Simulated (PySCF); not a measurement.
# C$_{6}$H$_{9}$NS: excited-state calculation

The run: excited-state calculation of C$_{6}$H$_{9}$NS, SMILES CN(C)c1cccs1. Method and program: TDDFT wB97X-D/def2-SVPD, vertical, IEF-PCM chloroform (non-equilibrium linear response), core orbitals frozen in the response (PySCF 2.14.0).

The geometry comes from this level: PBE0-D3(BJ)/def2-SVP. It belongs to a series of runs on one base structure; here: solvent chloroform.

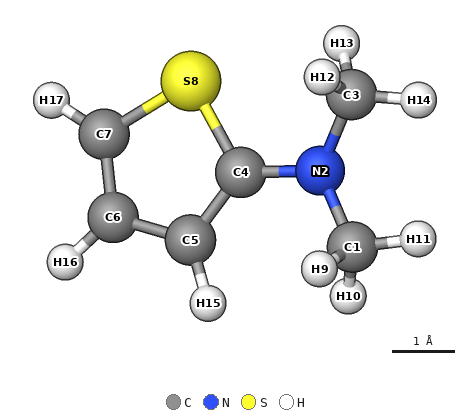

Fig. 1: The structure (ball-and-stick view, seen at a tilt; atoms are numbered from 1 in the order of the input). Bond lengths as drawn: C–C 1.36 to 1.42 Å, C–H 1.09 to 1.11 Å, C–N 1.37 to 1.44 Å and C–S 1.73 to 1.74 Å.

## Input
```
{"job": {"kind": "uv", "xc": "wB97X-D", "basis": "def2-SVPD", "solvent": "chloroform", "nstates": 6, "ntriplets": 0}, "charge": 0, "multiplicity": 1}
C     -0.995473    -1.602016    -0.112780
N     -0.375144    -0.321191     0.091650
C     -1.019388     0.838016    -0.466136
C      0.990884    -0.311624     0.245554
C      1.850217    -1.381539     0.408505
C      3.200733    -0.970396     0.598365
C      3.370278     0.383335     0.560766
S      1.867175     1.195452     0.294641
H     -0.700993    -2.079887    -1.069466
H     -0.727737    -2.290024     0.704101
H     -2.087395    -1.482037    -0.105687
H     -0.805716     0.984732    -1.544459
H     -0.697104     1.745530     0.068916
H     -2.106983     0.750185    -0.335104
H      1.530238    -2.421927     0.390260
H      4.025757    -1.668681     0.748824
H      4.286210     0.962655     0.658488
```

The first line tells a small driver script what to run in PySCF; the rest is the geometry in Å.

Hardware: 1 CPU thread, shared host.

Launch command:
```bash
OMP_NUM_THREADS=1 python <driver script> task.json out
```

## The program's output
```
coarse grid: 14784 points
cycle   1  E = -686.4460531227  dE =  1.503e+00  |g| = 3.184e-01  |ddm| = 7.440e+00
cycle   2  E = -686.4617289037  dE = -1.568e-02  |g| = 2.680e-01  |ddm| = 1.203e+00
cycle   3  E = -686.4785014133  dE = -1.677e-02  |g| = 5.518e-02  |ddm| = 6.462e-01
cycle   4  E = -686.4793287694  dE = -8.274e-04  |g| = 2.246e-02  |ddm| = 1.734e-01
cycle   5  E = -686.4794461333  dE = -1.174e-04  |g| = 6.207e-03  |ddm| = 6.190e-02
cycle   6  E = -686.4794573025  dE = -1.117e-05  |g| = 1.386e-03  |ddm| = 2.083e-02
cycle   7  E = -686.4794582860  dE = -9.835e-07  |g| = 5.156e-04  |ddm| = 7.683e-03
final grid: 138336 points
cycle   8  E = -686.5602499552  dE = -1.106e-04  |g| = 4.955e-03  |ddm| = 2.053e-01
cycle   9  E = -686.5602532495  dE = -3.294e-06  |g| = 3.886e-03  |ddm| = 2.506e-02
cycle  10  E = -686.5602566905  dE = -3.441e-06  |g| = 6.855e-04  |ddm| = 8.004e-03
cycle  11  E = -686.5602568020  dE = -1.115e-07  |g| = 3.483e-04  |ddm| = 2.466e-03
cycle  12  E = -686.5602568319  dE = -2.989e-08  |g| = 7.095e-05  |ddm| = 1.226e-03
cycle  13  E = -686.5602568340  dE = -2.049e-09  |g| = 3.048e-05  |ddm| = 3.893e-04
cycle  14  E = -686.5602568343  dE = -3.702e-10  |g| = 9.342e-06  |ddm| = 1.453e-04
```

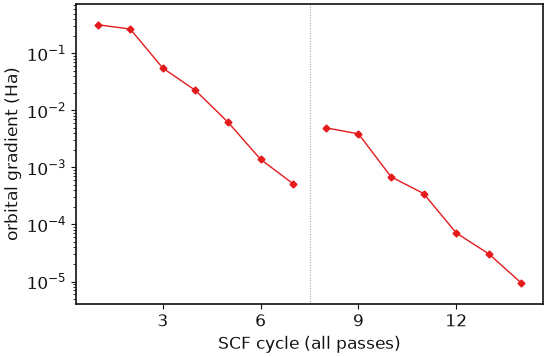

Fig. 2: Convergence of the self-consistent field: orbital gradient against the SCF cycle. The dotted line marks the change from a coarse to the final integration grid. The first 7 cycles use a coarse grid, the final grid takes over at cycle 8, and the field converges after 14 cycles in all.

```
converged SCF energy = -686.5602568343

Static polarisability (au): isotropic 126.834, principal 86.518 135.466 158.517

Singlet excitations
state   eV       nm        f      main configurations
  1   4.7624    260.3   0.25947   H->L 0.97
  2   5.1389    241.3   0.00349   H->L+2 0.38, H->L+1 0.36, H->L+4 0.10
  3   5.4769    226.4   0.02323   H->L+2 0.46, H->L+1 0.36, H->L+3 0.09
  4   5.9691    207.7   0.00589   H-1->L 0.49, H->L+5 0.15, H->L+6 0.12
  5   6.2508    198.3   0.01317   H->L+3 0.60, H->L+4 0.14
  6   6.4401    192.5   0.00872   H-1->L+1 0.30, H->L+4 0.27, H->L+3 0.12
```

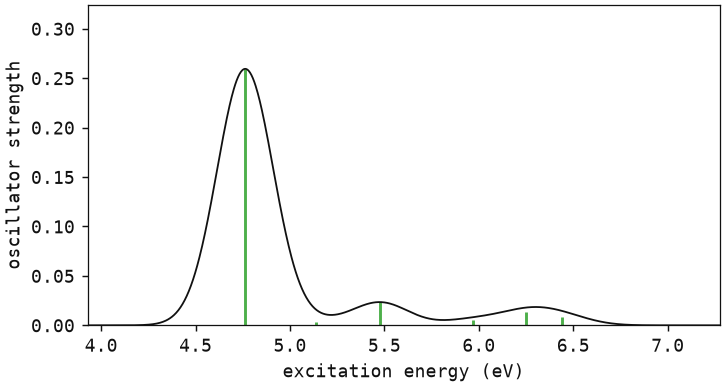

Fig. 3: Computed excitations as sticks (degenerate states added up, dark ones marked on the axis), with a Gaussian envelope of 0.35 eV full width at half maximum, scaled to the tallest. Of the 6 states the lowest lies at 4.76 eV (f = 0.259); the strongest line is at 4.76 eV, or 260 nm (f = 0.259).

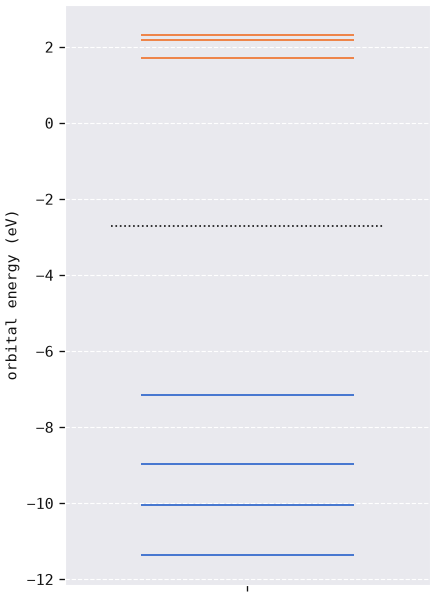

Fig. 4: Orbital energies near the frontier; the dotted line parts filled from empty levels, and levels within 0.02 eV of each other stand side by side. Highest filled −7.15 eV, lowest empty 1.70 eV, 8.85 eV apart.

## Results in brief

```tsv
quantity	value
outcome	converged
total energy	−686.560257 hartree
HOMO	−7.15 eV
LUMO	1.70 eV
dipole moment	2.41 D
mean polarisability	126.83 a.u.
lowest excitation	4.76 eV
wall time	47 s
peak memory	1.1 GiB
```

Hardware used: one thread of Intel Xeon Platinum 8488C. The machine was shared with other jobs.
